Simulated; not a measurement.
# Geometry relaxation of CdHg₄Se₅ (part 1 of 3)

The run: geometry relaxation of CdHg₄Se₅ (P4/mmm, 10 atoms in the cell). Method and program: DFT, r2SCAN+rVV10, plane waves, PAW.

The structure was built on a prototype by a generator; it need not be a known phase. The run did not end well. The geometry comes from this level: PBEsol. Figures and captions count atoms from 1; the log counts them from 0 in places.

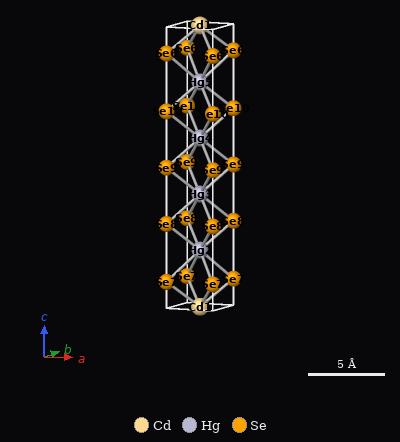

*The starting structure (ball-and-stick view of the cell of the calculation, seen slightly off an axis; atoms are numbered from 1 in the order of the input).*

## The input
```yaml
crystal:
  lattice:
    - [3.3805660006, 0.0, 0.0]
    - [0.0, 3.3805660006, 0.0]
    - [0.0, 0.0, 18.8920824207]
  atoms:
    - { symbol: Cd, position: [0.5, 0.5, 0.0] }
    - { symbol: Hg, position: [0.5, 0.5, 0.2012443221] }
    - { symbol: Hg, position: [0.5, 0.5, 0.4004945004] }
    - { symbol: Hg, position: [0.5, 0.5, 0.5995054996] }
    - { symbol: Hg, position: [0.5, 0.5, 0.7987556779] }
    - { symbol: Se, position: [0.0, 0.0, 0.9058850506] }
    - { symbol: Se, position: [0.0, 0.0, 0.0941149494] }
    - { symbol: Se, position: [0.0, 0.0, 0.2999538438] }
    - { symbol: Se, position: [0.0, 0.0, 0.5] }
    - { symbol: Se, position: [0.0, 0.0, 0.7000461562] }
kpoints:
  mp_grid: { grid: [8, 8, 2] }
hamiltonian:
  xc: r2scan
  dispersion: rvv10
scf:
  occupations: { method: fermi_dirac, width: 0.03 }
relax:
  f_tol: 0.01
  cell: {}
  max_steps: 120
output:
  write_density: true
  write_potential: true
  elf: true
  volumetric_format: npy
```

Run on 4 threads of AMD EPYC (Zen 3), 189 GiB of memory available, shared host.

Launch command:
```bash
dft run input.yaml --threads 4 --pin off --max-ram 4608MiB --backend cpu --events-out ev --progress --plain --runs-dir out
```

## The program's output
```
Engine: dft, x86_64-unknown-linux-gnu
Pseudopotentials: kind: paw
Pseudopotential: Cd, paw, valence charge 20, recommended cutoff 500 eV (meta_gga), Cd.paw
Pseudopotential: Hg, paw, valence charge 20, recommended cutoff 500 eV (meta_gga), Hg.paw
Pseudopotential: Se, paw, valence charge 16, recommended cutoff 500 eV (meta_gga), Se.paw
Functional definition: r2SCAN+rVV10
  parameter k0 = 0.174
  parameter k1 = 0.065
  parameter a1 = 4.9479
  exchange = r2scan_x(k0 = k0, k1 = k1, a1 = a1)
  correlation = r2scan_c + rvv10(11.95, 0.0093)
Crystal: 10 atoms, lattice volume = 215.903 Å³
Basis set: ecut = 500 eV, 5485 PW (Γ), exchange–correlation on 120×120×640 points (64 copies of the dense FFT grid, shifted against one another)
Bands: 108, of which v1, the nominal top of the filled ones, is band 90 counted from 1 (89 counted from 0)
Symmetry: 16 space group operations
Space group: P4/mmm (ITA 123), of the structure as read, at distance tolerance 6.0e-5 Å
k-points: 30 of 128
Non-local potential: Cd, projectors of the file, l = 0: 3, l = 1: 2, l = 2: 2, l = 3: 1
Non-local potential: Hg, projectors of the file, l = 0: 3, l = 1: 2, l = 2: 2, l = 3: 1
Non-local potential: Se, projectors of the file, l = 0: 2, l = 1: 2, l = 2: 3, l = 3: 1
PAW form: soft (Blöchl's): semilocal exchange-correlation on the pseudo side does not see the compensation charge
rVV10 density: all electrons in the spheres
PAW frozen core: Cd, regenerated for the run's functional (the file was generated under x = pbe(κ = 0.804, μ = 0.2195149727645171), c = pbe(β = 0.06672455060314922))
PAW frozen core: Hg, regenerated for the run's functional (the file was generated under x = pbe(κ = 0.804, μ = 0.2195149727645171), c = pbe(β = 0.06672455060314922))
PAW frozen core: Se, regenerated for the run's functional (the file was generated under x = pbe(κ = 0.804, μ = 0.2195149727645171), c = pbe(β = 0.06672455060314922))
PAW one-centre angular grid: Cd, 590 points (default); XC on 160 Gauss nodes
PAW one-centre angular grid: Hg, 590 points (default); XC on 160 Gauss nodes
PAW one-centre angular grid: Se, 590 points (default); XC on 160 Gauss nodes
Initial density: superposition of atomic densities (neutral atoms: chi_scale 0, normalization atom), corrected by the library's trained network
Initial wavefunctions: pseudopotential atomic-orbital guess
Functional: x = r2scan, c = r2scan + rvv10(b = 11.95, C = 0.0093); τ floored in thin density (d = 2e-4 eV/Å³)
SCF iter   1: F=—  HF=-90946.861201 eV  |F-HF|=—  |Δ(HF+E_count)|=         —  Δρ=9.48e-3  dr2=2.11e-1  dr2_τ=6.77e-2  ethr=1.77e-3  ⟨swp⟩=5.7  Hψ=10773  notcnv=0  defer=26
preconditioner: auto → Kerker (q_TF=auto, 2.647 Å⁻¹)  [metal: Δε(μ)=0.028 eV  Ē_g=11.581 eV  σ=0.030 eV  W_gap=0.22  n_scr=62 (ndim 8)  ℏωp=24.0 eV  f_vac=0.000  D(μ)=7.13/eV (n_scr^D=50)]
SCF iter   2: F=—  HF=-90946.881774 eV  |F-HF|=—  |Δ(HF+E_count)|=   2.06e-2  Δρ=5.55e-3  dr2=9.79e-2  dr2_τ=4.25e-3  ethr=1.17e-4  ⟨swp⟩=2.2  Hψ=5415  notcnv=0  defer=319
SCF iter   3: F=—  HF=-90946.880278 eV  |F-HF|=—  |Δ(HF+E_count)|=   1.50e-3  Δρ=1.88e-3  dr2=1.78e-2  dr2_τ=2.94e-4  ethr=5.44e-5  ⟨swp⟩=2.1  Hψ=3479  notcnv=0  defer=319
SCF iter   4: F=—  HF=-90946.878745 eV  |F-HF|=—  |Δ(HF+E_count)|=   1.53e-3  Δρ=6.98e-4  dr2=1.03e-2  dr2_τ=1.34e-4  ethr=9.88e-6  ⟨swp⟩=2.0  Hψ=4792  notcnv=0  defer=319
SCF iter   5: F=—  HF=-90946.878652 eV  |F-HF|=—  |Δ(HF+E_count)|=   9.32e-5  Δρ=4.10e-4  dr2=1.11e-3  dr2_τ=2.25e-5  ethr=5.74e-6  ⟨swp⟩=1.0  Hψ=3038  notcnv=0  defer=319
SCF iter   6: F=—  HF=-90946.878589 eV  |F-HF|=—  |Δ(HF+E_count)|=   6.25e-5  Δρ=1.52e-4  dr2=1.14e-3  dr2_τ=6.64e-6  ethr=6.15e-7  ⟨swp⟩=2.0  Hψ=4958  notcnv=0  defer=319
SCF iter   7: F=—  HF=-90946.878544 eV  |F-HF|=—  |Δ(HF+E_count)|=   4.57e-5  Δρ=8.97e-5  dr2=1.93e-4  dr2_τ=1.24e-6  ethr=6.15e-7  ⟨swp⟩=1.5  Hψ=2947  notcnv=0  defer=319
SCF iter   8: F=—  HF=-90946.878620 eV  |F-HF|=—  |Δ(HF+E_count)|=   7.61e-5  Δρ=5.22e-5  dr2=3.82e-5  dr2_τ=6.30e-7  ethr=1.07e-7  ⟨swp⟩=1.2  Hψ=2926  notcnv=0  defer=319
SCF iter   9: F=—  HF=-90946.878325 eV  |F-HF|=—  |Δ(HF+E_count)|=   2.95e-4  Δρ=1.45e-5  dr2=1.97e-6  dr2_τ=2.24e-8  ethr=2.12e-8  ⟨swp⟩=2.0  Hψ=3858  notcnv=0  defer=319
SCF iter  10: F=—  HF=-90946.878325 eV  |F-HF|=—  |Δ(HF+E_count)|=   2.42e-7  Δρ=6.70e-6  dr2=2.04e-7  dr2_τ=2.82e-9  ethr=1.10e-9  ⟨swp⟩=2.0  Hψ=3953  notcnv=0  defer=319
SCF iter  11: F=—  HF=-90946.878325 eV  |F-HF|=—  |Δ(HF+E_count)|=   7.11e-8  Δρ=2.74e-6  dr2=2.75e-7  dr2_τ=1.01e-9  ethr=5.56e-11  ⟨swp⟩=7.0  Hψ=17329  notcnv=0
SCF iter  12: F=-90946.878325 eV  HF=-90946.878325 eV  |F-HF|=2.18e-9  |Δ(HF+E_count)|=   3.01e-9  Δρ=7.87e-7  dr2=4.01e-9  dr2_τ=1.75e-10  ethr=5.56e-11  ⟨swp⟩=5.3  Hψ=16453  notcnv=0
SCF 1 converged in 12 iterations: F = -90946.878325 eV  dr2 = 4.01e-9
  greatest PAW one-centre occupation: 1.002 electrons in one spin orbital (limit 2), on the Cd atom at site 0 (counted from 0), in its partial waves of l = 1
relax step   1: F+E_penalty+E_count = -90946.87832545 eV  Δ(F+E_penalty+E_count) = +0.000e0 eV  max|allowed force component| = 5.761e-2 eV/Å  Δτ_max = 0.0000 Å  P = +2.121 GPa  Ω = 215.903 Å³  (12 SCF iters, dr2 threshold 1.00e-7 eV, accepted)
Crystal: 10 atoms, lattice volume = 227.622 Å³
Basis set: ecut = 500 eV, 5781 PW (Γ), exchange–correlation on 120×120×640 points (64 copies of the dense FFT grid, shifted against one another)
rVV10 density: all electrons in the spheres
Initial density: handed on by an earlier stage of this run
Initial wavefunctions: those handed on with the density
iter 1 solved again at ethr=2.48e-3 eV; its pass at ethr=3.10e-3 eV (dr2=4.47e0 eV) is discarded
SCF iter   1: F=—  HF=-90946.217581 eV  |F-HF|=—  |Δ(HF+E_count)|=         —  Δρ=9.20e-3  dr2=4.47e0  dr2_τ=1.09e0  ethr=2.48e-3  ⟨swp⟩=1.8  Hψ=13764  notcnv=0
preconditioner: auto → Kerker (q_TF=auto, 2.624 Å⁻¹)  [metal: Δε(μ)=0.003 eV  Ē_g=11.288 eV  σ=0.030 eV  W_gap=0.03  n_scr=70 (ndim 8)  ℏωp=23.3 eV  f_vac=0.000  D(μ)=10.12/eV (n_scr^D=96)]
SCF iter   2: F=—  HF=-90946.951429 eV  |F-HF|=—  |Δ(HF+E_count)|=   7.34e-1  Δρ=3.32e-3  dr2=8.40e-1  dr2_τ=5.32e-3  ethr=2.48e-3  ⟨swp⟩=2.1  Hψ=3753  notcnv=0
SCF iter   3: F=—  HF=-90946.938649 eV  |F-HF|=—  |Δ(HF+E_count)|=   1.28e-2  Δρ=1.91e-3  dr2=2.82e-1  dr2_τ=1.12e-3  ethr=4.66e-4  ⟨swp⟩=1.9  Hψ=3780  notcnv=0  defer=34
SCF iter   4: F=—  HF=-90946.932017 eV  |F-HF|=—  |Δ(HF+E_count)|=   6.63e-3  Δρ=1.42e-3  dr2=3.04e-2  dr2_τ=1.23e-4  ethr=1.56e-4  ⟨swp⟩=2.2  Hψ=3566  notcnv=0  defer=206
SCF iter   5: F=—  HF=-90946.929623 eV  |F-HF|=—  |Δ(HF+E_count)|=   2.39e-3  Δρ=6.88e-4  dr2=3.24e-2  dr2_τ=1.34e-4  ethr=1.69e-5  ⟨swp⟩=2.0  Hψ=5388  notcnv=0  defer=286
SCF iter   6: F=—  HF=-90946.928792 eV  |F-HF|=—  |Δ(HF+E_count)|=   8.31e-4  Δρ=4.36e-4  dr2=6.80e-4  dr2_τ=2.60e-5  ethr=1.69e-5  ⟨swp⟩=1.0  Hψ=2951  notcnv=0  defer=287
SCF iter   7: F=—  HF=-90946.928564 eV  |F-HF|=—  |Δ(HF+E_count)|=   2.29e-4  Δρ=1.44e-4  dr2=8.60e-5  dr2_τ=3.71e-6  ethr=3.78e-7  ⟨swp⟩=2.0  Hψ=5086  notcnv=0  defer=290
SCF iter   8: F=—  HF=-90946.928564 eV  |F-HF|=—  |Δ(HF+E_count)|=   8.48e-7  Δρ=7.48e-5  dr2=3.94e-5  dr2_τ=7.18e-7  ethr=4.78e-8  ⟨swp⟩=2.0  Hψ=5106  notcnv=0  defer=290
SCF iter   9: F=—  HF=-90946.928568 eV  |F-HF|=—  |Δ(HF+E_count)|=   3.87e-6  Δρ=3.97e-5  dr2=7.20e-6  dr2_τ=3.07e-7  ethr=2.19e-8  ⟨swp⟩=2.0  Hψ=4814  notcnv=0  defer=290
SCF iter  10: F=—  HF=-90946.928567 eV  |F-HF|=—  |Δ(HF+E_count)|=   9.49e-7  Δρ=1.46e-5  dr2=2.11e-6  dr2_τ=1.69e-8  ethr=4.00e-9  ⟨swp⟩=2.1  Hψ=4986  notcnv=0  defer=290
SCF iter  11: F=-90946.928567 eV  HF=-90946.928567 eV  |F-HF|=4.45e-7  |Δ(HF+E_count)|=   8.20e-8  Δρ=5.59e-6  dr2=5.55e-7  dr2_τ=4.50e-9  ethr=5.56e-10  ⟨swp⟩=7.9  Hψ=21308  notcnv=0
SCF 2 converged in 11 iterations: F = -90946.928567 eV  dr2 = 5.55e-7
[... from here on the iterations of each SCF are left out, up to the last one ...]
  Residual-converged pass: ⟨swp⟩=1.1  Hψ=3362  notcnv=0  max |occ|·‖R‖ = 7.0e-9 eV (tolerance 1.0e-8 eV)  dr2=5.55e-7  dr2_τ=4.50e-9  dr2_onsite=1.71e-8  max |Δocc| = 6.2e-11
relax step   2: F+E_penalty+E_count = -90946.92856702 eV  Δ(F+E_penalty+E_count) = -5.024e-2 eV  max|allowed force component| = 7.103e-2 eV/Å  Δτ_max = 0.0457 Å  P = -1.481 GPa  Ω = 227.622 Å³  energy of the carried Pulay correction = -3.045e-3 eV  (11 SCF iters, dr2 threshold 1.00e-6 eV, accepted)
Crystal: 10 atoms, lattice volume = 223.078 Å³
Basis set: ecut = 500 eV, 5611 PW (Γ), exchange–correlation on 120×120×640 points (64 copies of the dense FFT grid, shifted against one another)
rVV10 density: all electrons in the spheres
preconditioner: auto → Kerker (q_TF=auto, 2.632 Å⁻¹)  [metal: Δε(μ)=0.044 eV  Ē_g=11.406 eV  σ=0.030 eV  W_gap=0.35  n_scr=70 (ndim 8)  ℏωp=23.6 eV  f_vac=0.000  D(μ)=8.41/eV (n_scr^D=70)]
SCF 3 converged in 9 iterations: F = -90946.956212 eV  dr2 = 6.43e-7
relax step   3: F+E_penalty+E_count = -90946.95621157 eV  Δ(F+E_penalty+E_count) = -2.764e-2 eV  max|allowed force component| = 4.139e-2 eV/Å  Δτ_max = 0.0145 Å  P = -0.214 GPa  Ω = 223.078 Å³  energy of the carried Pulay correction = -1.884e-3 eV  (9 SCF iters, dr2 threshold 1.00e-6 eV, accepted)
Crystal: 10 atoms, lattice volume = 222.286 Å³
Basis set: ecut = 500 eV, 5603 PW (Γ), exchange–correlation on 120×120×640 points (64 copies of the dense FFT grid, shifted against one another)
rVV10 density: all electrons in the spheres
preconditioner: auto → Kerker (q_TF=auto, 2.634 Å⁻¹)  [metal: Δε(μ)=0.003 eV  Ē_g=11.424 eV  σ=0.030 eV  W_gap=0.02  n_scr=70 (ndim 8)  ℏωp=23.6 eV  f_vac=0.000  D(μ)=9.92/eV (n_scr^D=96)]
SCF 4 converged in 9 iterations: F = -90946.958267 eV  dr2 = 2.53e-8
relax step   4: F+E_penalty+E_count = -90946.95826667 eV  Δ(F+E_penalty+E_count) = -2.055e-3 eV  max|allowed force component| = 2.485e-2 eV/Å  Δτ_max = 0.0121 Å  P = +0.037 GPa  Ω = 222.286 Å³  energy of the carried Pulay correction = -1.679e-3 eV  (9 SCF iters, dr2 threshold 3.09e-7 eV, accepted)
Crystal: 10 atoms, lattice volume = 222.356 Å³
Basis set: ecut = 500 eV, 5635 PW (Γ), exchange–correlation on 120×120×640 points (64 copies of the dense FFT grid, shifted against one another)
rVV10 density: all electrons in the spheres
preconditioner: auto → Kerker (q_TF=auto, 2.634 Å⁻¹)  [metal: Δε(μ)=0.022 eV  Ē_g=11.438 eV  σ=0.030 eV  W_gap=0.18  n_scr=70 (ndim 8)  ℏωp=23.6 eV  f_vac=0.000  D(μ)=10.25/eV (n_scr^D=96)]
SCF 5 converged in 11 iterations: F = -90946.959851 eV  dr2 = 3.23e-9
relax step   5: F+E_penalty+E_count = -90946.95985098 eV  Δ(F+E_penalty+E_count) = -1.584e-3 eV  max|allowed force component| = 1.645e-2 eV/Å  Δτ_max = 0.0107 Å  P = +0.058 GPa  Ω = 222.356 Å³  energy of the carried Pulay correction = -1.697e-3 eV  (11 SCF iters, dr2 threshold 3.86e-8 eV, accepted)
Crystal: 10 atoms, lattice volume = 222.791 Å³
Basis set: ecut = 500 eV, 5703 PW (Γ), exchange–correlation on 120×120×640 points (64 copies of the dense FFT grid, shifted against one another)
rVV10 density: all electrons in the spheres
preconditioner: auto → Kerker (q_TF=auto, 2.633 Å⁻¹)  [metal: Δε(μ)=0.005 eV  Ē_g=11.448 eV  σ=0.030 eV  W_gap=0.04  n_scr=78 (ndim 8)  ℏωp=23.6 eV  f_vac=0.000  D(μ)=8.02/eV (n_scr^D=70)]
SCF 6 converged in 12 iterations: F = -90947.042818 eV  dr2 = 3.99e-8
relax step   6: F+E_penalty+E_count = -90947.04281769 eV  Δ(F+E_penalty+E_count) = -8.297e-2 eV  max|allowed force component| = 2.661e-1 eV/Å  Δτ_max = 0.1295 Å  P = +0.531 GPa  Ω = 222.791 Å³  energy of the carried Pulay correction = -1.809e-3 eV  (12 SCF iters, dr2 threshold 4.73e-8 eV, accepted)
Crystal: 10 atoms, lattice volume = 222.920 Å³
Basis set: ecut = 500 eV, 5653 PW (Γ), exchange–correlation on 120×120×640 points (64 copies of the dense FFT grid, shifted against one another)
rVV10 density: all electrons in the spheres
preconditioner: auto → Kerker (q_TF=auto, 2.633 Å⁻¹)  [metal: Δε(μ)=0.075 eV  Ē_g=11.481 eV  σ=0.030 eV  W_gap=0.48  n_scr=76 (ndim 8)  ℏωp=23.6 eV  f_vac=0.000  D(μ)=2.26/eV (n_scr^D=6)]
SCF 7 converged in 12 iterations: F = -90947.441129 eV  dr2 = 8.63e-8
relax step   7: F+E_penalty+E_count = -90947.44112865 eV  Δ(F+E_penalty+E_count) = -3.983e-1 eV  max|allowed force component| = 6.479e-1 eV/Å  Δτ_max = 0.1329 Å  P = +1.329 GPa  Ω = 222.920 Å³  energy of the carried Pulay correction = -1.843e-3 eV  (12 SCF iters, dr2 threshold 1.00e-6 eV, accepted)
Crystal: 10 atoms, lattice volume = 224.421 Å³
Basis set: ecut = 500 eV, 5715 PW (Γ), exchange–correlation on 120×120×640 points (64 copies of the dense FFT grid, shifted against one another)
rVV10 density: all electrons in the spheres
preconditioner: auto → Kerker (q_TF=auto, 2.630 Å⁻¹)  [metal: Δε(μ)=0.033 eV  Ē_g=11.487 eV  σ=0.030 eV  W_gap=0.27  n_scr=76 (ndim 8)  ℏωp=23.5 eV  f_vac=0.000  D(μ)=3.16/eV (n_scr^D=8)]
SCF 8 converged in 10 iterations: F = -90947.725069 eV  dr2 = 9.50e-7
```

Run time: the r2SCAN+rVV10 relaxation behind this (10 atoms in its input) was stopped at its time limit after 7.7 min of wall time on 4 threads of AMD EPYC (Zen 3). The machine was shared, so the time is rough. The program was a development build.
